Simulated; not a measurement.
## Ir(111) / 1 layer Rh(111) / Ir(111): conductance against the plane-wave cutoff

Wanted: the least effort in the plane-wave cutoff that serves for the transmission of Ir(111) / 1 layer Rh(111) / Ir(111).

Calculated with an electronic-structure code; plane-wave DFT, PBE, PAW files; ballistic transport by layer matching (Landauer), zero bias.

### 1. The structure

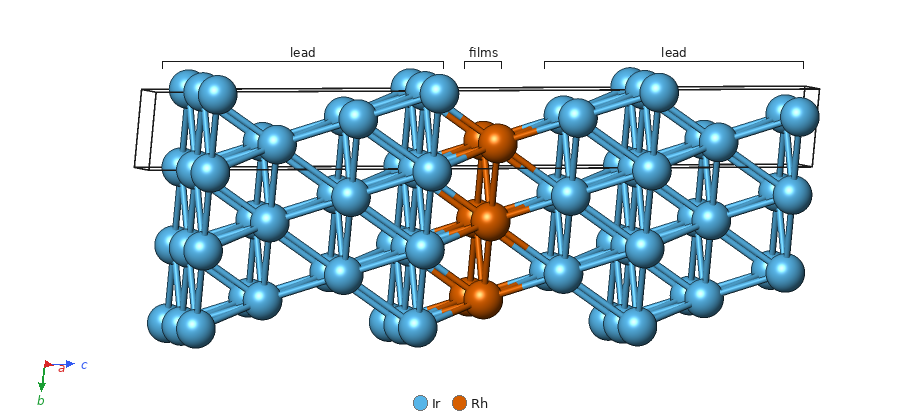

Start, viewed from the side, with the c axis across the page; iridium blue, rhodium orange. 2×3×1 cells are drawn. Some periodic images of atoms are drawn too.

The cell holds 9 atoms: 8 Ir and 1 Rh. Cell: a = 2.715 Å, b = 2.715 Å, c = 19.888 Å, α = 90.0°, β = 90.0°, γ = 120.0°. It derives from Ir and Rh. Regions: lead, 8 atoms (8 Ir); films, 1 atom (1 Rh). The structure is stacked along c, and the current runs across the ab planes.

### 2. Rung 1

This rung of a ladder sets the plane-wave cutoff to 150 eV, coarser than advised. Energies from -0.27 to 0.27 eV in steps of 0.036 eV cover the slope of the Fermi function at 300 K, so the program can form a conductance.

The input, input.yaml:

```yaml
crystal:
  lattice:
    - [2.7148657757, 0.0, 0.0]
    - [-1.3574328878, 2.3511427296, 0.0]
    - [0.0, 0.0, 19.8878267374]
  atoms:
    - { symbol: Ir, position: [0.0, 0.0, 0.0557295338] }
    - { symbol: Ir, position: [0.3333333333, 0.6666666667, 0.1671886013] }
    - { symbol: Ir, position: [0.6666666667, 0.3333333333, 0.2786476688] }
    - { symbol: Ir, position: [0.0, 0.0, 0.3901067364] }
    - { symbol: Rh, position: [0.3333333333, 0.6666666667, 0.5] }
    - { symbol: Ir, position: [0.6666666667, 0.3333333333, 0.6098932636] }
    - { symbol: Ir, position: [0.0, 0.0, 0.7213523312] }
    - { symbol: Ir, position: [0.3333333333, 0.6666666667, 0.8328113987] }
    - { symbol: Ir, position: [0.6666666667, 0.3333333333, 0.9442704662] }
kpoints:
  mp_grid: { grid: [13, 13, 2] }
hamiltonian:
  xc: pbe
scf:
  occupations: { method: fermi_dirac, width: 0.1 }
output:
  transmission:
    leads: [[0, 1]]
    kmesh: [20, 20]
    e_range: [-0.27, 0.27]
    de: 0.036
basis:
  ecutwfc: 150
```

Command:

```console
dft run input.yaml --threads 4 --pin off --max-ram 8192MiB --backend cpu --events-out ev --progress --plain --runs-dir out
```

Numbers of over 12 decimals in the logs are rounded to 6 here.

The log of the run:

```text
Warning: basis.ecutwfc = 150 eV is below the records' recommended 420 eV, and the density's cutoff is lower with it unless basis.ecutrho_ratio is high enough to keep the records' density cutoff: compare with a run at a higher cutoff
Warning: basis.ecutrho_ratio 4 (ecutrho = 600 eV, dense FFT grid 12×12×80): the grid does not resolve the core-correction charge of Ir (measure 0.70 e/Å^2.5); warned from 0.08. The energy and each atom's force then go with where the atoms sit on the grid: [figures from the program's tests cut] If this deck is also warned that a cutoff or its ratio is below what is recommended, mend that before anything below. First try basis.xc_grid, which is 1 on this run (the dense grid itself), where it is not refused (2, then 3). Above 1 the core-correction charge is laid on the exchange–correlation grid, and this warning is never given, whether or not the level is enough: [rest of the remark cut]
Engine: dft, aarch64-unknown-linux-gnu
Pseudopotentials: kind: paw
Pseudopotential: Ir, paw, valence charge 17, recommended cutoff 420 eV (normal), Ir.paw
Pseudopotential: Rh, paw, valence charge 17, recommended cutoff 420 eV (normal), Rh.paw
Functional definition: PBE
  parameter kappa = 0.804
  parameter beta = 0.066725
  exchange = pbe_x(kappa = kappa, mu = beta*pi^2/3)
  correlation = pbe_c(beta = beta)
Crystal: 9 atoms, lattice volume = 126.945 Å³
Basis set: ecut = 150 eV, 537 PW (Γ)
Bands: 92, of which v1, the nominal top of the filled ones, is band 77 counted from 1 (76 counted from 0)
Symmetry: 12 space group operations
Space group: P-3m1 (ITA 164), of the structure as read, at distance tolerance 5.0e-5 Å
k-points: 42 of 338
Non-local potential: Ir, projectors of the file, l = 0: 3, l = 1: 2, l = 2: 2, l = 3: 1
Non-local potential: Rh, projectors of the file, l = 0: 3, l = 1: 2, l = 2: 2, l = 3: 1
PAW form: soft (Blöchl's): semilocal exchange-correlation on the pseudo side does not see the compensation charge
PAW one-centre angular grid: Ir, 590 points (default); XC on 64 Gauss nodes
PAW one-centre angular grid: Rh, 590 points (default); XC on 64 Gauss nodes
Initial density: superposition of atomic densities (neutral atoms: chi_scale 0, normalization atom), corrected by the library's trained network
Initial wavefunctions: pseudopotential atomic-orbital guess
Functional: x = pbe(κ = 0.804, μ = 0.219515), c = pbe(β = 0.066725)
SCF iter   1: F=—  HF=-101558.244078 eV  |F-HF|=—  |Δ(HF+E_count)|=         —  Δρ=4.11e-1  dr2=1.49e2  ethr=1.77e-3  ⟨swp⟩=5.2  Hψ=12118  notcnv=0  defer=6
preconditioner: auto → Kerker (q_TF=auto, 2.815 Å⁻¹)  [metal: Δε(μ)=0.012 eV  Ē_g=8.566 eV  σ=0.100 eV  W_gap=0.03  n_scr=46 (ndim 8)  ℏωp=29.7 eV  f_vac=0.000  D(μ)=7.47/eV (n_scr^D=86)]
SCF iter   2: F=—  HF=-101510.888846 eV  |F-HF|=—  |Δ(HF+E_count)|=    4.74e1  Δρ=2.44e-1  dr2=5.80e1  ethr=1.77e-3  ⟨swp⟩=2.1  Hψ=8243  notcnv=0  defer=78
SCF iter   3: F=—  HF=-101486.352959 eV  |F-HF|=—  |Δ(HF+E_count)|=    2.45e1  Δρ=1.63e-2  dr2=1.31e0  ethr=1.77e-3  ⟨swp⟩=3.0  Hψ=9318  notcnv=0  defer=85
SCF iter   4: F=—  HF=-101486.453998 eV  |F-HF|=—  |Δ(HF+E_count)|=   1.01e-1  Δρ=4.12e-3  dr2=2.06e-1  ethr=8.57e-4  ⟨swp⟩=1.4  Hψ=4439  notcnv=0  defer=82
SCF iter   5: F=—  HF=-101486.450252 eV  |F-HF|=—  |Δ(HF+E_count)|=   3.75e-3  Δρ=1.48e-3  dr2=4.13e-2  ethr=1.35e-4  ⟨swp⟩=1.0  Hψ=3769  notcnv=0  defer=82
SCF iter   6: F=—  HF=-101486.449655 eV  |F-HF|=—  |Δ(HF+E_count)|=   5.97e-4  Δρ=4.23e-4  dr2=1.81e-3  ethr=2.70e-5  ⟨swp⟩=1.0  Hψ=3769  notcnv=0  defer=82
SCF iter   7: F=—  HF=-101486.449602 eV  |F-HF|=—  |Δ(HF+E_count)|=   5.25e-5  Δρ=8.37e-5  dr2=2.31e-5  ethr=1.18e-6  ⟨swp⟩=1.0  Hψ=3772  notcnv=0  defer=82
SCF iter   8: F=—  HF=-101486.449592 eV  |F-HF|=—  |Δ(HF+E_count)|=   1.05e-5  Δρ=2.31e-5  dr2=1.03e-6  ethr=1.51e-8  ⟨swp⟩=1.8  Hψ=4157  notcnv=0  defer=82
SCF iter   9: F=—  HF=-101486.449592 eV  |F-HF|=—  |Δ(HF+E_count)|=   3.99e-9  Δρ=8.02e-6  dr2=2.25e-7  ethr=6.54e-11  ⟨swp⟩=7.0  Hψ=9108  notcnv=0
SCF iter  10: F=-101486.449592 eV  HF=-101486.449592 eV  |F-HF|=7.29e-9  |Δ(HF+E_count)|=   1.71e-8  Δρ=1.45e-6  dr2=8.52e-9  ethr=6.54e-11  ⟨swp⟩=2.0  Hψ=6999  notcnv=0
SCF 1 converged in 10 iterations: F = -101486.449592 eV  dr2 = 8.52e-9
  greatest PAW one-centre occupation: 1.407 electrons in one spin orbital (limit 2), on the Ir atom at site 5 (counted from 0), in its partial waves of l = 1
transmission: 163 of 1628 steps passed
transmission: 327 of 1628 steps passed
[...]
transmission: 1628 of 1628 steps passed
SCF converged after 10 iterations
Free energy (F): -101486.449592 eV
Harris-Foulkes:  -101486.449592 eV  (|F-HF|=7.29e-9)
Internal energy: -101486.141304 eV  (E = F + TS)
E sigma→0 (E₀):  -101486.295448 eV
Entropy (-TS):   -0.308288 eV (-34.254 meV/atom)
Fermi energy:    26.414229 eV
--- Per-component energies (eV) ---
  E_band       = -1028.506204
  E_kinetic    = 5649.400753
  E_local      = -8889.676247  (includes V_loc(G=0)·N_el)
  E_nonlocal   = 447.989911
  E_hartree    = 3105.438798
  E_xc         = -2390.425233
  E_vxc        = -2724.830213  (∫ρ·V_xc dr)
  E_paw        = -77026.571016  (= ΣΔE_a)
  E_vpaw       = -1722.339974  (= ΣTr[D̂ρ^β])
  E_aug_tail   = 0.071844  (compensation charges beyond the density's cutoff)
  E_ewald      = -22382.370115
  E_smearing   = -0.308288  (= −TS)
  E_closure    = -0.000000  (closes the sum)
  Σ components = -101486.449592   (vs F -101486.449592, Δ=0.00e0)
--- Band table (eV; the first three rows and the last of 42) ---
  k-point 0: bands = [... 73 lower, 24.2224, 25.1337, 25.1337, 25.1604, 25.1604, 25.2276, 25.2276, 26.0830, ... 11 higher]
  k-point 1: bands = [... 73 lower, 24.9863, 25.1083, 25.1083, 25.1167, 25.1527, 25.1527, 25.2073, 25.2073, ... 11 higher]
  k-point 2: bands = [... 73 lower, 24.9001, 24.9440, 25.1195, 25.2273, 25.2887, 25.3582, 25.3701, 25.4877, ... 11 higher]
  k-point 41: bands = [... 73 lower, 26.3145, 27.1709, 27.2136, 27.3195, 27.4886, 27.4987, 27.5675, 27.6360, ... 11 higher]
--- Transmission ---
  basis      : 19 plane waves across, 37 finite elements along
  points     : 44, standing for a mesh of 20 x 20
  filling    : by the input's occupations and mesh, since the crystals that have channels conduct as metals do. If one of these is a semiconductor, that mesh has misplaced its level
  energies   : 16 from -0.270000 to 0.270000 eV about the Fermi level, 0.036000 eV apart; the leads are filled to 0.000000 eV, and channels, transmission and decay are at 0.018000 eV
  crystal 0  : Ir1, at the sites [0, 1], period 2.2167 Å, over 17.73 Å; its Hamiltonian steps by up to 3.8 meV
    offset         : up to 0.0000 Å between an atom of the period and one for which it stands
    filled         : the energies don't show the level at which it is neutral, so that its conductances can be far off (widen output.transmission.e_range or lay more layers, and without a second SCF fill by fermi_dirac at their temperature on more k-points)
    channels       : 6.825000e-1 a spin
    conductance    : 8.2418e14 S/m² at 300 K; may be off by some 0.0 % by where its bands' edges are placed, 9.0 % from the k-mesh
    slowest decay  : 0.0775 /Å at (0.0500, 0.0500)
  junction   : crystal 0 to crystal 0, 0.70 to 18.37 Å
    transmission   : 5.741825e-1 a spin
    conductance    : 7.0324e14 S/m² at 300 K (6.4157e14 on every other point, 7.0184e14 on every other energy)
    error estimate : 0.2 % from the energy spacing and 5.6 % from band edges of the leads and from resonances (wavevectors taken as independent; lower de), 8.1 % from the k-mesh, 0.3 % from the steps of its leads' Hamiltonians or their offsets (lay more layers)
    resistance     : 2.0861e-4 Ω µm² beyond half of each lead's own
```

The job ended after 4.2 s (4 threads of Arm Neoverse V2, shared host; peak memory 0.42 GiB).

The column dr2 measures how far the density is from self-consistency, as an energy; F and HF (Harris–Foulkes) agree once it is small.

The run finished; it serves as a test, and its numbers are not taken as the result.

### 3. Rung 2

This rung of a ladder sets the plane-wave cutoff to 200 eV, coarser than advised.

Edit input.yaml of step 2 so:

```diff
@@ -28,2 +28,2 @@
 basis:
-  ecutwfc: 150
+  ecutwfc: 200
```

The log of the run:

```text
[...]
Crystal: 9 atoms, lattice volume = 126.945 Å³
Basis set: ecut = 200 eV, 831 PW (Γ)
Bands: 92, of which v1, the nominal top of the filled ones, is band 77 counted from 1 (76 counted from 0)
Symmetry: 12 space group operations
[...]
k-points: 42 of 338
[...]
SCF iter   1: F=—  HF=-101800.893601 eV  |F-HF|=—  |Δ(HF+E_count)|=         —  Δρ=1.57e-1  dr2=1.65e1  ethr=1.77e-3  ⟨swp⟩=5.3  Hψ=11503  notcnv=0  defer=2
[...]
SCF iter   9: F=-101793.403484 eV  HF=-101793.403484 eV  |F-HF|=7.65e-9  |Δ(HF+E_count)|=   8.54e-9  Δρ=6.44e-6  dr2=1.61e-8  ethr=6.54e-11  ⟨swp⟩=5.6  Hψ=8004  notcnv=0
SCF 1 converged in 9 iterations: F = -101793.403484 eV  dr2 = 1.61e-8
[...]
transmission: 120 of 1188 steps passed
transmission: 240 of 1188 steps passed
[...]
transmission: 1188 of 1188 steps passed
SCF converged after 9 iterations
Free energy (F): -101793.403484 eV
[...]
Internal energy: -101793.093139 eV  (E = F + TS)
E sigma→0 (E₀):  -101793.248312 eV
Entropy (-TS):   -0.310346 eV (-34.483 meV/atom)
Fermi energy:    25.396305 eV
[...]
--- Band table (eV; the first three rows and the last of 42) ---
  k-point 0: bands = [... 73 lower, 24.1705, 24.2311, 24.2311, 24.3088, 24.3088, 24.6488, 24.8857, 24.8857, ... 11 higher]
  k-point 1: bands = [... 73 lower, 24.1336, 24.1336, 24.5002, 24.5002, 24.6329, 24.6329, 24.7427, 24.7427, ... 11 higher]
  k-point 2: bands = [... 73 lower, 23.9624, 23.9666, 24.0972, 24.2284, 24.3343, 24.5654, 24.6527, 24.7720, ... 11 higher]
  k-point 41: bands = [... 73 lower, 25.1036, 25.5298, 25.6496, 25.6979, 25.7407, 25.9693, 25.9959, 26.2536, ... 11 higher]
--- Transmission ---
  basis      : 31 plane waves across, 27 finite elements along
  points     : 44, standing for a mesh of 20 x 20
[...]
channels       : 1.597500e0 a spin
[...]
slowest decay  : 0.1495 /Å at (0.3500, 0.3000)
  junction   : crystal 0 to crystal 0, 0.70 to 18.37 Å
    transmission   : 1.262730e0 a spin
[...]
resistance     : 1.5315e-4 Ω µm² beyond half of each lead's own
```

Elapsed: 7.1 s, on 4 threads; peak memory 0.47 GiB; 24 s of CPU time.

The run finished; it serves as a test, and its numbers are not taken as the result.

### 4. Rung 3

This rung of a ladder sets the plane-wave cutoff to 250 eV, coarser than advised.

Edit input.yaml of step 3 so:

```diff
@@ -28,2 +28,2 @@
 basis:
-  ecutwfc: 200
+  ecutwfc: 250
```

The log of the run:

```text
[...]
Crystal: 9 atoms, lattice volume = 126.945 Å³
Basis set: ecut = 250 eV, 1179 PW (Γ)
Bands: 92, of which v1, the nominal top of the filled ones, is band 77 counted from 1 (76 counted from 0)
Symmetry: 12 space group operations
[...]
k-points: 42 of 338
[...]
SCF iter   1: F=—  HF=-101871.522077 eV  |F-HF|=—  |Δ(HF+E_count)|=         —  Δρ=4.36e-2  dr2=1.52e0  ethr=1.77e-3  ⟨swp⟩=5.1  Hψ=11515  notcnv=0  defer=11
[...]
SCF iter   8: F=-101871.161290 eV  HF=-101871.161290 eV  |F-HF|=8.16e-9  |Δ(HF+E_count)|=   1.79e-9  Δρ=2.49e-6  dr2=1.18e-8  ethr=6.01e-11  ⟨swp⟩=1.0  Hψ=7841  notcnv=0
SCF 1 converged in 8 iterations: F = -101871.161290 eV  dr2 = 1.18e-8
[...]
transmission: 146 of 1452 steps passed
transmission: 291 of 1452 steps passed
[...]
transmission: 1452 of 1452 steps passed
SCF converged after 8 iterations
Free energy (F): -101871.161290 eV
[...]
Internal energy: -101870.867088 eV  (E = F + TS)
E sigma→0 (E₀):  -101871.014189 eV
Entropy (-TS):   -0.294202 eV (-32.689 meV/atom)
Fermi energy:    25.467773 eV
[...]
--- Band table (eV; the first three rows and the last of 42) ---
  k-point 0: bands = [... 73 lower, 24.1868, 24.2304, 24.2304, 24.2805, 24.2805, 24.3232, 24.3232, 24.3688, ... 11 higher]
  k-point 1: bands = [... 73 lower, 24.1810, 24.1810, 24.2297, 24.2297, 24.2624, 24.2624, 24.5659, 24.5659, ... 11 higher]
  k-point 2: bands = [... 73 lower, 23.8397, 23.8945, 23.9475, 24.1956, 24.3082, 24.3783, 24.4578, 24.6707, ... 11 higher]
  k-point 41: bands = [... 73 lower, 25.3039, 25.7925, 25.9349, 25.9359, 25.9645, 26.1039, 26.1370, 26.4633, ... 11 higher]
--- Transmission ---
  basis      : 37 plane waves across, 33 finite elements along
  points     : 44, standing for a mesh of 20 x 20
[...]
filled         : 191.5 meV over the level at which it is neutral
    channels       : 1.625000e0 a spin
[...]
junction   : crystal 0 to crystal 0, 0.70 to 18.37 Å
    transmission   : 1.487307e0 a spin
[...]
resistance     : 4.5701e-5 Ω µm² beyond half of each lead's own
```

Run time: 10 s. Hardware: 4 threads; peak memory 0.52 GiB.

The run finished; it serves as a test, and its numbers are not taken as the result.

### 5. Rung 4

This rung of a ladder sets the plane-wave cutoff to 300 eV, coarser than advised.

Edit input.yaml of step 4 so:

```diff
@@ -28,2 +28,2 @@
 basis:
-  ecutwfc: 250
+  ecutwfc: 300
```

The log of the run:

```text
[...]
Crystal: 9 atoms, lattice volume = 126.945 Å³
Basis set: ecut = 300 eV, 1473 PW (Γ)
Bands: 92, of which v1, the nominal top of the filled ones, is band 77 counted from 1 (76 counted from 0)
Symmetry: 12 space group operations
[...]
k-points: 42 of 338
[...]
SCF iter   1: F=—  HF=-101883.984421 eV  |F-HF|=—  |Δ(HF+E_count)|=         —  Δρ=1.13e-2  dr2=8.14e-1  ethr=1.77e-3  ⟨swp⟩=5.2  Hψ=11938  notcnv=0  defer=30
[...]
SCF iter   8: F=-101883.981434 eV  HF=-101883.981434 eV  |F-HF|=3.94e-9  |Δ(HF+E_count)|=   3.78e-9  Δρ=9.45e-7  dr2=4.40e-9  ethr=4.47e-11  ⟨swp⟩=1.0  Hψ=7925  notcnv=0
SCF 1 converged in 8 iterations: F = -101883.981434 eV  dr2 = 4.40e-9
[...]
transmission: 156 of 1540 steps passed
transmission: 308 of 1540 steps passed
[...]
transmission: 1540 of 1540 steps passed
SCF converged after 8 iterations
Free energy (F): -101883.981434 eV
[...]
Internal energy: -101883.674513 eV  (E = F + TS)
E sigma→0 (E₀):  -101883.827974 eV
Entropy (-TS):   -0.306921 eV (-34.102 meV/atom)
Fermi energy:    25.438457 eV
[...]
--- Band table (eV; the first three rows and the last of 42) ---
  k-point 0: bands = [... 73 lower, 24.1293, 24.2296, 24.2296, 24.2368, 24.2665, 24.2665, 24.3166, 24.3166, ... 11 higher]
  k-point 1: bands = [... 73 lower, 24.1191, 24.1191, 24.1999, 24.1999, 24.2406, 24.2406, 24.6272, 24.6272, ... 11 higher]
  k-point 2: bands = [... 73 lower, 23.7469, 23.8614, 23.8848, 24.1317, 24.2633, 24.3376, 24.4116, 24.6876, ... 11 higher]
  k-point 41: bands = [... 73 lower, 25.2558, 25.7596, 25.9079, 25.9083, 25.9360, 26.0011, 26.0272, 26.3571, ... 11 higher]
--- Transmission ---
  basis      : 37 plane waves across, 35 finite elements along
  points     : 44, standing for a mesh of 20 x 20
[...]
filled         : 43.8 meV over the level at which it is neutral
    channels       : 1.475000e0 a spin
[...]
slowest decay  : 0.0244 /Å at (0.4000, 0.1500)
  junction   : crystal 0 to crystal 0, 0.70 to 18.37 Å
    transmission   : 1.397395e0 a spin
[...]
resistance     : 2.5956e-5 Ω µm² beyond half of each lead's own
```

Wall time 11 s (4 threads); peak memory 0.57 GiB; 38 s of CPU time.

The run finished; it serves as a test, and its numbers are not taken as the result.

### 6. Rung 5

This rung of a ladder sets the plane-wave cutoff to 360 eV, coarser than advised.

Edit input.yaml of step 5 so:

```diff
@@ -28,2 +28,2 @@
 basis:
-  ecutwfc: 300
+  ecutwfc: 360
```

The log of the run:

```text
[...]
Crystal: 9 atoms, lattice volume = 126.945 Å³
Basis set: ecut = 360 eV, 1999 PW (Γ)
Bands: 92, of which v1, the nominal top of the filled ones, is band 77 counted from 1 (76 counted from 0)
Symmetry: 12 space group operations
[...]
k-points: 42 of 338
[...]
SCF iter   1: F=—  HF=-101885.411067 eV  |F-HF|=—  |Δ(HF+E_count)|=         —  Δρ=6.67e-3  dr2=8.19e-1  ethr=1.77e-3  ⟨swp⟩=5.3  Hψ=12251  notcnv=0  defer=41
[...]
SCF iter   7: F=-101885.416029 eV  HF=-101885.416029 eV  |F-HF|=3.40e-8  |Δ(HF+E_count)|=   5.85e-9  Δρ=3.33e-6  dr2=4.36e-8  ethr=6.54e-11  ⟨swp⟩=5.7  Hψ=7893  notcnv=0
SCF 1 converged in 7 iterations: F = -101885.416029 eV  dr2 = 4.36e-8
[...]
transmission: 160 of 1584 steps passed
transmission: 319 of 1584 steps passed
[...]
transmission: 1584 of 1584 steps passed
SCF converged after 7 iterations
Free energy (F): -101885.416029 eV
[...]
Internal energy: -101885.108321 eV  (E = F + TS)
E sigma→0 (E₀):  -101885.262175 eV
Entropy (-TS):   -0.307707 eV (-34.190 meV/atom)
Fermi energy:    25.441414 eV
[...]
--- Band table (eV; the first three rows and the last of 42) ---
  k-point 0: bands = [... 73 lower, 24.1456, 24.2198, 24.2266, 24.2266, 24.2841, 24.2841, 24.3123, 24.3123, ... 11 higher]
  k-point 1: bands = [... 73 lower, 24.1261, 24.1261, 24.2173, 24.2173, 24.2589, 24.2589, 24.6250, 24.6250, ... 11 higher]
  k-point 2: bands = [... 73 lower, 23.7479, 23.8762, 23.8852, 24.1490, 24.2811, 24.3535, 24.4280, 24.6892, ... 11 higher]
  k-point 41: bands = [... 73 lower, 25.2649, 25.7679, 25.9155, 25.9162, 25.9450, 26.0041, 26.0291, 26.3562, ... 11 higher]
--- Transmission ---
  basis      : 55 plane waves across, 36 finite elements along
  points     : 44, standing for a mesh of 20 x 20
[...]
filled         : 25.8 meV over the level at which it is neutral
    channels       : 1.445000e0 a spin
[...]
slowest decay  : 0.0758 /Å at (0.4000, 0.2000)
  junction   : crystal 0 to crystal 0, 0.70 to 18.37 Å
    transmission   : 1.394922e0 a spin
[...]
resistance     : 2.3956e-5 Ω µm² beyond half of each lead's own
```

Wall time 14 s (4 threads); peak memory 0.64 GiB.

The run finished; it serves as a test, and its numbers are not taken as the result.

(Continued in part 2 of 2.)

[Logs are printed without paths, hosts, clocks, repeated set-up lines and the standing remarks that a program may print on its own settings, such as how far it seeks lower states.]

[Hosts, paths, dates, database ids (printed as entryN), source tags and the programs' standing remarks are cut or masked in the printed files.]
